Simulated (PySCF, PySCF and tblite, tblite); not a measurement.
# C8H4ClF13: conformers and averaged spectra, part 2 of 4

PySCF and tblite. Atoms count from 0. Earlier steps stand in the parts before.

## 6. GFN2-xTB relaxation, conformer 5

Job settings and geometry (Å):

```
{"job": {"xc": "GFN2-xTB", "basis": "xTB", "kind": "relax"}, "charge": 0, "multiplicity": 1}
C     -3.272500     1.314400     0.515200
C     -2.531400     0.223300    -0.238800
F     -2.803800    -0.954200     0.413300
Cl    -3.182000     0.131200    -1.896600
C     -1.004900     0.463700    -0.173800
F     -0.767800     1.720300    -0.669900
F     -0.652600     0.535200     1.132500
C     -0.076900    -0.511000    -0.884600
F     -0.431800    -0.570900    -2.221600
C     -0.232600    -1.900000    -0.306400
F      0.721900    -2.745500    -0.760500
F     -1.416500    -2.456300    -0.649200
F     -0.172100    -1.901000     1.045500
C      1.381800    -0.073100    -0.877200
F      1.454900     1.144800    -1.509600
F      2.063800    -0.929400    -1.679400
C      2.121800     0.028000     0.455400
F      2.050000    -1.161100     1.123700
F      1.548000     0.952700     1.273000
C      3.588300     0.396300     0.270700
F      3.713900     1.591000    -0.367800
F      4.238300    -0.522800    -0.483100
H     -4.349700     1.112400     0.551600
H     -3.136900     2.294500     0.059800
H     -2.954300     1.372500     1.564100
H      4.082000     0.467500     1.235700
```

The log of the run:

```text
step      E/eV     max force
  0   -2318.11515    2.070
  1   -2318.30183    0.717
  2   -2318.34237    0.480
  3   -2318.39540    0.494
  4   -2318.41807    0.359
  5   -2318.43284    0.257
  6   -2318.44473    0.208
  7   -2318.45740    0.246
  8   -2318.46934    0.293
  9   -2318.47992    0.265
 10   -2318.48831    0.153
 11   -2318.49488    0.167
 12   -2318.49996    0.178
 13   -2318.50344    0.112
 14   -2318.50569    0.099
 15   -2318.50735    0.108
 16   -2318.50877    0.094
 17   -2318.51011    0.089
 18   -2318.51144    0.080
 19   -2318.51277    0.082
 20   -2318.51408    0.100
 21   -2318.51526    0.076
 22   -2318.51629    0.063
 23   -2318.51725    0.064
 24   -2318.51825    0.082
 25   -2318.51935    0.099
 26   -2318.52048    0.084
 27   -2318.52155    0.084
 28   -2318.52251    0.075
 29   -2318.52341    0.061
 30   -2318.52427    0.055
 31   -2318.52509    0.056
 32   -2318.52586    0.062
 33   -2318.52658    0.067
 34   -2318.52720    0.055
 35   -2318.52774    0.049
 36   -2318.52824    0.049
 37   -2318.52871    0.048
 38   -2318.52920    0.055
 39   -2318.52972    0.054
 40   -2318.53037    0.057
 41   -2318.53122    0.072
 42   -2318.53226    0.072
 43   -2318.53335    0.083
 44   -2318.53438    0.085
 45   -2318.53540    0.071
 46   -2318.53663    0.083
 47   -2318.53827    0.100
 48   -2318.54038    0.121
 49   -2318.54240    0.121
 50   -2318.54411    0.090
 51   -2318.54525    0.082
 52   -2318.54640    0.067
 53   -2318.54752    0.081
 54   -2318.54909    0.084
 55   -2318.55045    0.069
 56   -2318.55202    0.080
 57   -2318.55377    0.088
 58   -2318.55577    0.098
 59   -2318.55701    0.131
 60   -2318.55760    0.120
 61   -2318.55930    0.063
 62   -2318.56034    0.057
 63   -2318.56210    0.096
 64   -2318.56384    0.096
 65   -2318.56570    0.079
 66   -2318.56710    0.068
 67   -2318.56835    0.055
 68   -2318.56964    0.069
 69   -2318.57063    0.073
 70   -2318.57134    0.099
 71   -2318.57216    0.073
 72   -2318.57316    0.062
 73   -2318.57388    0.074
 74   -2318.57481    0.063
 75   -2318.57559    0.064
 76   -2318.57645    0.048
 77   -2318.57733    0.060
 78   -2318.57818    0.075
 79   -2318.57880    0.045
 80   -2318.57922    0.056
 81   -2318.57954    0.039
 82   -2318.57954    0.039
 83   -2318.57969    0.032
 84   -2318.57996    0.033
 85   -2318.58008    0.031
 86   -2318.58022    0.024
 87   -2318.58031    0.023
 88   -2318.58040    0.018
 89   -2318.58049    0.023
 90   -2318.58060    0.021
 91   -2318.58072    0.025
 92   -2318.58084    0.024
 93   -2318.58096    0.021
 94   -2318.58109    0.022
 95   -2318.58122    0.025
 96   -2318.58135    0.029
 97   -2318.58148    0.027
 98   -2318.58164    0.028
 99   -2318.58180    0.030
100   -2318.58195    0.026
101   -2318.58209    0.027
102   -2318.58223    0.029
103   -2318.58240    0.028
104   -2318.58260    0.037
105   -2318.58282    0.034
106   -2318.58303    0.025
107   -2318.58323    0.028
108   -2318.58342    0.028
109   -2318.58360    0.029
110   -2318.58379    0.029
111   -2318.58400    0.030
112   -2318.58427    0.035
113   -2318.58460    0.037
114   -2318.58497    0.041
115   -2318.58534    0.043
116   -2318.58567    0.037
117   -2318.58597    0.041
118   -2318.58622    0.036
119   -2318.58644    0.031
120   -2318.58665    0.031
121   -2318.58689    0.035
122   -2318.58718    0.035
123   -2318.58748    0.036
124   -2318.58775    0.030
125   -2318.58799    0.030
126   -2318.58820    0.044
127   -2318.58843    0.050
128   -2318.58867    0.035
129   -2318.58906    0.030
130   -2318.58922    0.033
131   -2318.58953    0.035
132   -2318.58972    0.031
133   -2318.58994    0.028
134   -2318.59016    0.029
135   -2318.59038    0.029
136   -2318.59055    0.024
137   -2318.59069    0.021
138   -2318.59081    0.025
139   -2318.59093    0.027
140   -2318.59103    0.022
141   -2318.59113    0.030
142   -2318.59123    0.022
143   -2318.59134    0.021
144   -2318.59145    0.019
145   -2318.59151    0.019
146   -2318.59159    0.016
147   -2318.59167    0.021
148   -2318.59176    0.021
149   -2318.59185    0.025
150   -2318.59194    0.024
151   -2318.59202    0.020
152   -2318.59210    0.021
153   -2318.59216    0.018
154   -2318.59221    0.017
155   -2318.59227    0.016
156   -2318.59233    0.023
157   -2318.59240    0.017
158   -2318.59244    0.015
159   -2318.59248    0.014
160   -2318.59252    0.020
161   -2318.59257    0.023
162   -2318.59263    0.016
163   -2318.59268    0.017
164   -2318.59274    0.013
165   -2318.59279    0.018
166   -2318.59283    0.014
167   -2318.59287    0.010
168   -2318.59291    0.013
169   -2318.59295    0.017
170   -2318.59299    0.018
171   -2318.59303    0.010
172   -2318.59305    0.010
173   -2318.59307    0.012
174   -2318.59309    0.014
175   -2318.59312    0.012
176   -2318.59314    0.011
177   -2318.59317    0.010
178   -2318.59319    0.011
179   -2318.59322    0.010
180   -2318.59325    0.010
181   -2318.59328    0.012
182   -2318.59330    0.013
183   -2318.59333    0.014
184   -2318.59337    0.010
185   -2318.59340    0.011
186   -2318.59343    0.013
187   -2318.59348    0.017
188   -2318.59353    0.019
189   -2318.59360    0.015
190   -2318.59365    0.014
191   -2318.59368    0.013
192   -2318.59370    0.010
193   -2318.59371    0.006
194   -2318.59372    0.006
195   -2318.59372    0.006
196   -2318.59373    0.007
197   -2318.59374    0.005
198   -2318.59374    0.005
199   -2318.59375    0.005
200   -2318.59375    0.004
```

The energy fell by 0.479 eV, and the atoms moved 0.49 Å (root mean square).

## 7. GFN2-xTB relaxation, conformer 6

Job settings and geometry (Å):

```
{"job": {"xc": "GFN2-xTB", "basis": "xTB", "kind": "relax"}, "charge": 0, "multiplicity": 1}
C      3.339000     1.305400     0.423000
C      2.527500     0.021400     0.252500
F      2.797900    -0.448300    -0.990900
Cl     3.161000    -1.168500     1.425200
C      1.018000     0.278300     0.416000
F      0.805500     0.897500     1.607900
F      0.685000     1.219200    -0.529000
C      0.067900    -0.890400     0.299200
F      0.390800    -1.827700     1.264700
C      0.176800    -1.560000    -1.046800
F      0.141500    -0.676300    -2.068100
F     -0.812100    -2.458300    -1.259700
F      1.334700    -2.241900    -1.154100
C     -1.381300    -0.505700     0.577700
F     -1.454700     0.005500     1.852200
F     -2.123700    -1.663900     0.657000
C     -2.118700     0.438700    -0.361800
F     -2.082600    -0.066600    -1.629900
F     -1.526900     1.655100    -0.401100
C     -3.567700     0.583700     0.070000
F     -4.227700     1.444100    -0.766600
F     -3.674800     1.120900     1.306600
H      3.211100     1.755300     1.431600
H      3.013300     2.041900    -0.321800
H      4.399500     1.134500     0.256900
H     -4.120300    -0.371200     0.049200
```

The log of the run:

```text
step      E/eV     max force
  0   -2318.08159    2.174
  1   -2318.31365    0.812
  2   -2318.35183    0.482
  3   -2318.39701    0.399
  4   -2318.41889    0.406
  5   -2318.43543    0.288
  6   -2318.44559    0.198
  7   -2318.45488    0.222
  8   -2318.46387    0.272
  9   -2318.47294    0.267
 10   -2318.48091    0.159
 11   -2318.48728    0.169
 12   -2318.49220    0.182
 13   -2318.49580    0.126
 14   -2318.49814    0.098
 15   -2318.49978    0.090
 16   -2318.50122    0.095
 17   -2318.50269    0.101
 18   -2318.50416    0.086
 19   -2318.50549    0.072
 20   -2318.50671    0.085
 21   -2318.50794    0.079
 22   -2318.50915    0.079
 23   -2318.51022    0.063
 24   -2318.51120    0.076
 25   -2318.51225    0.087
 26   -2318.51355    0.098
 27   -2318.51498    0.105
 28   -2318.51619    0.092
 29   -2318.51710    0.072
 30   -2318.51792    0.056
 31   -2318.51886    0.079
 32   -2318.51995    0.084
 33   -2318.52100    0.070
 34   -2318.52186    0.069
 35   -2318.52254    0.046
 36   -2318.52314    0.054
 37   -2318.52375    0.049
 38   -2318.52439    0.069
 39   -2318.52514    0.077
 40   -2318.52602    0.067
 41   -2318.52701    0.074
 42   -2318.52800    0.068
 43   -2318.52899    0.068
 44   -2318.53005    0.067
 45   -2318.53128    0.071
 46   -2318.53268    0.093
 47   -2318.53431    0.109
 48   -2318.53612    0.099
 49   -2318.53787    0.098
 50   -2318.53930    0.083
 51   -2318.54049    0.073
 52   -2318.54137    0.068
 53   -2318.54225    0.068
 54   -2318.54339    0.065
 55   -2318.54445    0.070
 56   -2318.54553    0.075
 57   -2318.54674    0.083
 58   -2318.54780    0.081
 59   -2318.54888    0.067
 60   -2318.54968    0.061
 61   -2318.55063    0.058
 62   -2318.55159    0.076
 63   -2318.55321    0.080
 64   -2318.55484    0.083
 65   -2318.55650    0.078
 66   -2318.55808    0.077
 67   -2318.55955    0.097
 68   -2318.56056    0.096
 69   -2318.56171    0.071
 70   -2318.56274    0.058
 71   -2318.56349    0.066
 72   -2318.56464    0.073
 73   -2318.56549    0.061
 74   -2318.56627    0.068
 75   -2318.56712    0.061
 76   -2318.56824    0.097
 77   -2318.56939    0.093
 78   -2318.57006    0.066
 79   -2318.57038    0.071
 80   -2318.57074    0.037
 81   -2318.57074    0.037
 82   -2318.57089    0.034
 83   -2318.57116    0.028
 84   -2318.57127    0.030
 85   -2318.57148    0.029
 86   -2318.57159    0.025
 87   -2318.57169    0.023
 88   -2318.57179    0.024
 89   -2318.57190    0.026
 90   -2318.57203    0.029
 91   -2318.57216    0.025
 92   -2318.57231    0.027
 93   -2318.57248    0.029
 94   -2318.57264    0.032
 95   -2318.57280    0.032
 96   -2318.57296    0.027
 97   -2318.57316    0.034
 98   -2318.57341    0.038
 99   -2318.57370    0.039
100   -2318.57402    0.039
101   -2318.57433    0.035
102   -2318.57467    0.041
103   -2318.57502    0.040
104   -2318.57541    0.034
105   -2318.57580    0.044
106   -2318.57620    0.042
107   -2318.57660    0.043
108   -2318.57700    0.038
109   -2318.57742    0.041
110   -2318.57787    0.044
111   -2318.57834    0.049
112   -2318.57883    0.051
113   -2318.57936    0.050
114   -2318.57990    0.049
115   -2318.58038    0.050
116   -2318.58080    0.056
117   -2318.58120    0.047
118   -2318.58159    0.052
119   -2318.58192    0.042
120   -2318.58228    0.033
121   -2318.58258    0.038
122   -2318.58275    0.038
123   -2318.58308    0.038
124   -2318.58334    0.033
125   -2318.58362    0.033
126   -2318.58391    0.035
127   -2318.58427    0.038
128   -2318.58460    0.038
129   -2318.58486    0.036
130   -2318.58505    0.033
131   -2318.58525    0.030
132   -2318.58551    0.033
133   -2318.58577    0.036
134   -2318.58589    0.053
135   -2318.58612    0.024
136   -2318.58624    0.019
137   -2318.58637    0.020
138   -2318.58651    0.022
139   -2318.58667    0.022
140   -2318.58682    0.022
141   -2318.58695    0.018
142   -2318.58707    0.020
143   -2318.58717    0.020
144   -2318.58729    0.024
145   -2318.58742    0.028
146   -2318.58755    0.026
147   -2318.58766    0.028
148   -2318.58776    0.024
149   -2318.58786    0.018
150   -2318.58796    0.019
151   -2318.58805    0.022
152   -2318.58814    0.023
153   -2318.58821    0.019
154   -2318.58827    0.013
155   -2318.58832    0.014
156   -2318.58837    0.016
157   -2318.58842    0.016
158   -2318.58848    0.014
159   -2318.58854    0.017
160   -2318.58860    0.018
161   -2318.58867    0.017
162   -2318.58872    0.015
163   -2318.58877    0.012
164   -2318.58882    0.014
165   -2318.58886    0.015
166   -2318.58891    0.019
167   -2318.58896    0.014
168   -2318.58900    0.015
169   -2318.58903    0.010
170   -2318.58906    0.013
171   -2318.58908    0.012
172   -2318.58911    0.012
173   -2318.58914    0.011
174   -2318.58917    0.009
175   -2318.58919    0.008
176   -2318.58921    0.009
177   -2318.58923    0.010
178   -2318.58926    0.011
179   -2318.58928    0.011
180   -2318.58930    0.010
181   -2318.58933    0.009
182   -2318.58935    0.012
183   -2318.58938    0.012
184   -2318.58941    0.011
185   -2318.58945    0.013
186   -2318.58949    0.014
187   -2318.58954    0.014
188   -2318.58958    0.014
189   -2318.58963    0.012
190   -2318.58967    0.011
191   -2318.58970    0.010
192   -2318.58972    0.008
193   -2318.58974    0.007
194   -2318.58975    0.008
195   -2318.58976    0.008
196   -2318.58977    0.008
197   -2318.58978    0.006
198   -2318.58979    0.005
199   -2318.58979    0.005
200   -2318.58979    0.004
201   -2318.58980    0.004
202   -2318.58980    0.005
203   -2318.58981    0.004
```

Relaxing gained 0.508 eV and moved the atoms by 0.50 Å on average (rms).

## 8. Shieldings, conformer 1: WP04/6-31G*

Job settings and geometry (Å):

```
{"job": {"xc": "WP04", "basis": "6-31G*", "kind": "nmr", "pop": true}, "charge": 0, "multiplicity": 1}
C     -3.235522     1.261828     0.902620
C     -2.518903     0.196683     0.096107
F     -2.936849    -1.033783     0.496755
Cl    -2.874714     0.366453    -1.648695
C     -0.979756     0.296205     0.317100
F     -0.624014     1.560986     0.006820
F     -0.729572     0.149240     1.638344
C     -0.033766    -0.673195    -0.464104
F     -0.048524    -0.336994    -1.782134
C     -0.495091    -2.165664    -0.359813
F      0.451047    -3.010702    -0.749174
F     -1.543386    -2.379070    -1.145423
F     -0.824314    -2.486673     0.885798
C      1.457048    -0.589838     0.017387
F      2.204315    -1.290306    -0.855328
F      1.569046    -1.199251     1.210382
C      2.095017     0.831637     0.128303
F      1.624586     1.462532     1.221501
F      1.770632     1.583529    -0.937975
C      3.647571     0.796267     0.230226
F      4.183510     0.491978    -0.957471
F      4.049610    -0.124011     1.115105
H     -3.005038     1.130274     1.958497
H     -4.305449     1.145555     0.752018
H     -2.926212     2.250598     0.577580
H      4.007682     1.788335     0.547476
```

The log of the run:

```text
coarse grid: 26912 points
cycle   1  E = -2097.2207846996  dE =  4.010e+00  |g| = 2.628e+00  |ddm| = 5.444e+00
cycle   2  E = -2094.0236764684  dE =  3.197e+00  |g| = 5.228e+00  |ddm| = 5.087e+00
cycle   3  E = -2098.3147647165  dE = -4.291e+00  |g| = 3.612e-01  |ddm| = 3.817e+00
cycle   4  E = -2098.3340477299  dE = -1.928e-02  |g| = 2.106e-01  |ddm| = 4.926e-01
cycle   5  E = -2098.3416772863  dE = -7.630e-03  |g| = 6.628e-02  |ddm| = 1.903e-01
cycle   6  E = -2098.3424627950  dE = -7.855e-04  |g| = 1.097e-02  |ddm| = 5.562e-02
cycle   7  E = -2098.3424849710  dE = -2.218e-05  |g| = 3.293e-03  |ddm| = 1.059e-02
cycle   8  E = -2098.3424867444  dE = -1.773e-06  |g| = 8.679e-04  |ddm| = 2.747e-03
final grid: 273752 points
cycle   9  E = -2098.3194219649  dE = -1.200e-04  |g| = 1.697e-02  |ddm| = 7.067e-02
cycle  10  E = -2098.3193329961  dE =  8.897e-05  |g| = 2.842e-02  |ddm| = 3.058e-02
cycle  11  E = -2098.3194734328  dE = -1.404e-04  |g| = 1.795e-03  |ddm| = 1.967e-02
cycle  12  E = -2098.3194740988  dE = -6.660e-07  |g| = 4.628e-04  |ddm| = 1.830e-03
cycle  13  E = -2098.3194741359  dE = -3.709e-08  |g| = 1.680e-04  |ddm| = 4.066e-04
cycle  14  E = -2098.3194741406  dE = -4.677e-09  |g| = 3.846e-05  |ddm| = 1.390e-04
cycle  15  E = -2098.3194741409  dE = -2.874e-10  |g| = 1.063e-05  |ddm| = 4.005e-05
converged SCF energy = -2098.3194741409

GIAO shielding tensors (ppm)
atom      isotropic    diamagn.    paramagn.     s11        s22        s33       span
  0 C      159.660     249.705     -90.045    144.986    149.672    184.323     39.337
  1 C       69.390     249.131    -179.741     42.337     73.455     92.378     50.041
  2 F      317.341     475.840    -158.498    259.952    324.795    367.277    107.325
  3 Cl     645.437    1149.311    -503.875    365.872    545.436   1025.002    659.130
  4 C       69.054     247.388    -178.334     55.088     74.113     77.961     22.873
  5 F      309.315     481.050    -171.735    234.168    340.789    352.989    118.821
  6 F      309.852     481.162    -171.310    234.682    342.579    352.295    117.613
  7 C       90.358     254.805    -164.447     77.918     81.198    111.957     34.039
  8 F      367.423     476.953    -109.530    349.813    364.249    388.206     38.393
  9 C       63.281     247.053    -183.772     53.247     63.436     73.158     19.912
 10 F      275.481     474.361    -198.880    211.431    263.393    351.617    140.186
 11 F      269.804     474.409    -204.606    200.021    263.463    345.926    145.905
 12 F      269.598     478.982    -209.384    196.762    271.020    341.012    144.251
 13 C       69.189     251.044    -181.855     54.560     74.611     78.395     23.834
 14 F      315.176     474.032    -158.856    237.908    345.563    362.056    124.148
 15 F      309.729     478.655    -168.926    230.526    339.569    359.091    128.566
 16 C       71.661     243.713    -172.052     56.336     78.926     79.720     23.385
 17 F      317.073     480.400    -163.327    243.280    347.933    360.006    116.725
 18 F      321.448     479.994    -158.546    242.837    355.232    366.275    123.438
 19 C       73.670     238.299    -164.629     59.773     79.494     81.743     21.970
 20 F      327.326     471.518    -144.192    243.959    355.666    382.352    138.393
 21 F      335.407     474.414    -139.007    253.456    359.430    393.334    139.878
 22 H       30.543      29.817       0.726     25.692     30.010     35.926     10.234
 23 H       30.680      26.548       4.132     26.749     29.036     36.254      9.504
 24 H       30.716      29.941       0.775     26.822     29.763     35.564      8.742
 25 H       26.571      22.260       4.311     24.525     25.335     29.852      5.326
```

Run time: 2.6 min. Hardware: 1 thread of Intel Xeon 6975P-C, shared host; peak memory 2 GiB.

Key values: HOMO -10.16 eV, LUMO -2.36 eV; dipole 3.25 D.

Orbitals, density, ELF and potential are computed afterwards from the orbital file.

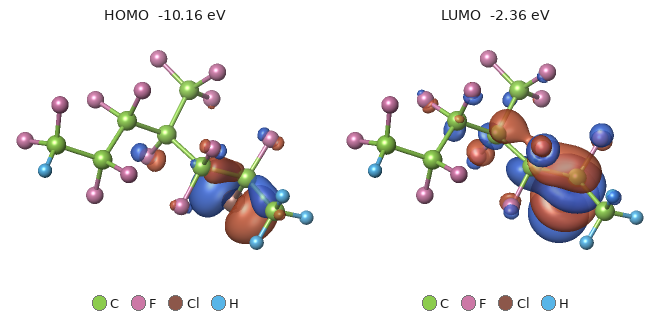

WP04/6-31G* orbitals near the gap, drawn at the value that encloses 70 % of each; the two colours are the two signs.

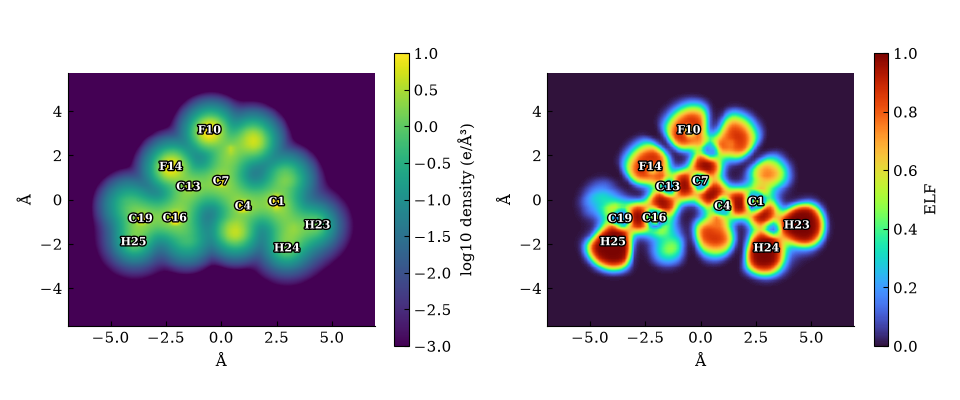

Density (left) and ELF (right) in a plane through or near 11 of the atoms.

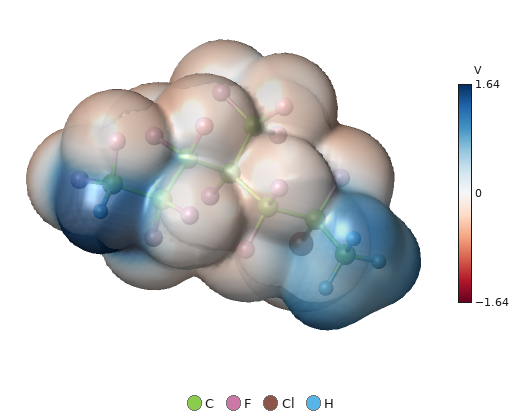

The potential that a unit positive charge feels on the 0.002 e/bohr³ surface, from -0.54 V near F20 to 1.64 V near H25.

## 9. Single-point energy, conformer 1: PBE0/6-31G*

The job, as its differences from that of step 8:

```diff
@@ -1,2 +1,2 @@
-{"job": {"xc": "WP04", "basis": "6-31G*", "kind": "nmr", "pop": true}, "charge": 0, "multiplicity": 1}
+{"job": {"xc": "PBE0", "basis": "6-31G*", "kind": "sp"}, "charge": 0, "multiplicity": 1}
 C     -3.235522     1.261828     0.902620
```

The log of the run:

```text
coarse grid: 26912 points
cycle   1  E = -2063.0061801839  dE =  4.024e+00  |g| = 1.866e+00  |ddm| = 5.299e+00
cycle   2  E = -2061.9241701360  dE =  1.082e+00  |g| = 3.219e+00  |ddm| = 3.486e+00
cycle   3  E = -2063.6134988528  dE = -1.689e+00  |g| = 1.449e-01  |ddm| = 2.395e+00
cycle   4  E = -2063.6155367709  dE = -2.038e-03  |g| = 1.105e-01  |ddm| = 2.025e-01
cycle   5  E = -2063.6177129034  dE = -2.176e-03  |g| = 1.845e-02  |ddm| = 8.814e-02
cycle   6  E = -2063.6177711100  dE = -5.821e-05  |g| = 5.073e-03  |ddm| = 1.883e-02
cycle   7  E = -2063.6177758838  dE = -4.774e-06  |g| = 1.288e-03  |ddm| = 4.698e-03
final grid: 273752 points
cycle   8  E = -2063.6254274570  dE = -9.259e-05  |g| = 1.481e-02  |ddm| = 4.993e-02
cycle   9  E = -2063.6253799683  dE =  4.749e-05  |g| = 2.269e-02  |ddm| = 2.637e-02
cycle  10  E = -2063.6254673475  dE = -8.738e-05  |g| = 1.042e-03  |ddm| = 1.570e-02
cycle  11  E = -2063.6254675582  dE = -2.107e-07  |g| = 4.298e-04  |ddm| = 1.246e-03
cycle  12  E = -2063.6254675936  dE = -3.538e-08  |g| = 1.221e-04  |ddm| = 4.014e-04
cycle  13  E = -2063.6254675959  dE = -2.374e-09  |g| = 3.479e-05  |ddm| = 1.115e-04
cycle  14  E = -2063.6254675962  dE = -2.256e-10  |g| = 7.300e-06  |ddm| = 3.352e-05
converged SCF energy = -2063.6254675962
```

It took 59 s on 1 thread of Intel Xeon 6975P-C, shared host; peak memory 1.6 GiB.

This run: HOMO -8.91 eV, LUMO 0.16 eV; dipole 3.00 D.

[end of part 2 of 4]
